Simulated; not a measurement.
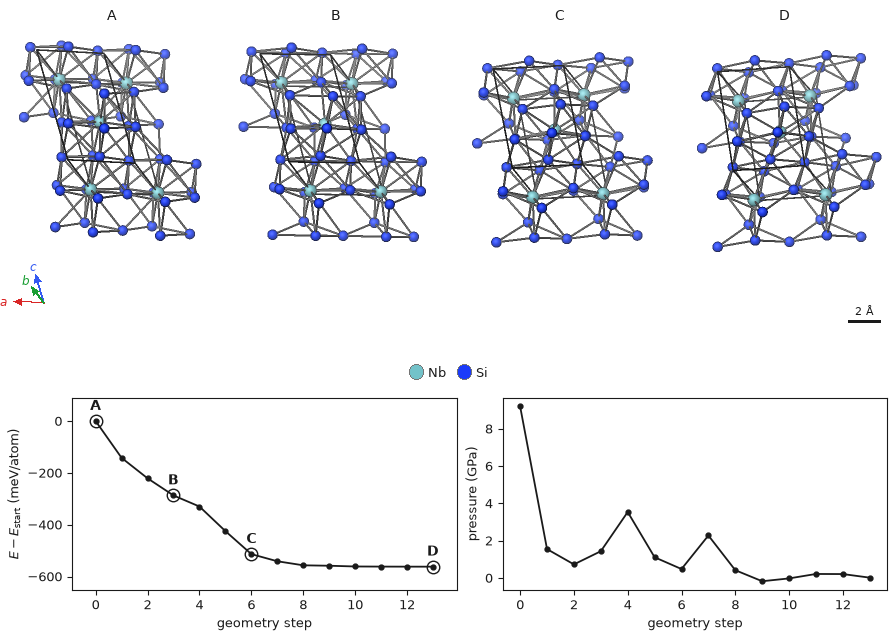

Frames of a relaxation of a crystal of NbSi3 (built on the BiF3 (D0_3)_225 type) (coarse preliminary run), marked on the history of the run. The picture is a ball-and-stick view of the cell of the calculation, seen from a free direction.

Level of theory: DFT PBE, scalar-relativistic, plane waves, PAW.

Input
```yaml
crystal:
  lattice:
    - [-0.009378539, -3.0921821791, -3.028121618]
    - [-3.1237496148, 0.0241015499, -3.061601707]
    - [3.148708058, 3.2175808891, -6.172263407]
  atoms:
    - { symbol: Nb, position: [0.9985896962, 1.0821631568, -0.0010446916] }
    - { symbol: Nb, position: [0.4835571594, 0.4303674254, 0.5277615691] }
    - { symbol: Si, position: [0.2586151977, 0.2401498732, 0.2382706611] }
    - { symbol: Si, position: [0.7917610788, 0.6539360992, 0.7560823331] }
    - { symbol: Si, position: [0.5851609809, 0.6591307809, 0.1425129306] }
    - { symbol: Si, position: [0.1250565216, 0.1698471062, 0.5793817239] }
    - { symbol: Si, position: [0.8666821226, 0.8715348176, 0.3727817142] }
    - { symbol: Si, position: [0.3905772428, 0.3928707406, 0.8842537596] }
basis:
  ecutwfc: 420
kpoints:
  mp_grid: { grid: [6, 6, 6] }
hamiltonian:
  xc: pbe
scf:
  occupations: { method: gaussian, width: 0.1 }
output:
  forces: true
  stress: true
  eigenvalues: true
relax:
  adjacent_minimum: "off"
  f_tol: 0.015
  max_steps: 120
  cell: { stress_tol: 0.15 }
```

Launched with:
```bash
dft run input.yaml --threads 1 --pin off --max-ram 2560MiB --backend cpu --events-out ev --progress --plain --runs-dir out
```

Q: Describe the path.

A: The run was cut off at its time limit before the relaxation converged, so the last structure is only a point on the way. The largest move relative to the cell is that of Si6, 0.79 Å roughly along −b. Largest moves by element: Si 0.79 Å, Nb 0.55 Å. The volume changes by +4.8 %, with a 4.328 → 4.689 Å (+8.3 %), b 4.374 → 4.752 Å (+8.6 %), c 7.640 → 6.675 Å (−12.6 %), α 74.1° → 79.8°, β 74.7° → 89.2°, γ 60.8° → 59.6°. Among the contacts that change: Nb2–Si7 2.951 → 4.284 Å, Nb1–Si5 2.985 → 4.220 Å, Si6–Si7 2.845 → 4.019 Å, Nb1–Si3 3.086 → 4.128 Å. Among the angles between lasting bonds that change: Nb1–Si6–Si3 177.0° → 130.1°, Si6–Si3–Si7 65.5° → 100.5°, Nb2–Si8–Si3 166.5° → 135.2°. The space group stays P1 (No. 1). After 13 geometry steps the energy has fallen by 562 meV per atom. Largest force component: 3.1 eV/Å at the start, 0.027 eV/Å at the end. Pressure: 9.19 GPa at the start and 0.02 GPa at the end. From step 0 to 3: Si6 moves most (0.56 Å), volume +2.4 %, energy −287 meV per atom. From step 3 to 6: Nb1 moves most (0.38 Å), volume +1.6 %, energy −226 meV per atom. From step 6 to 13: Si3 moves most (0.33 Å), volume +0.8 %, energy −48.5 meV per atom.

The PBE cell relaxation behind this (8 atoms in its input) was stopped at its time limit after 10 min of wall time on one thread of Intel Xeon Platinum 8488C (Sapphire Rapids), with a peak memory of 0.63 GiB. The host was shared, and the program was a development build.
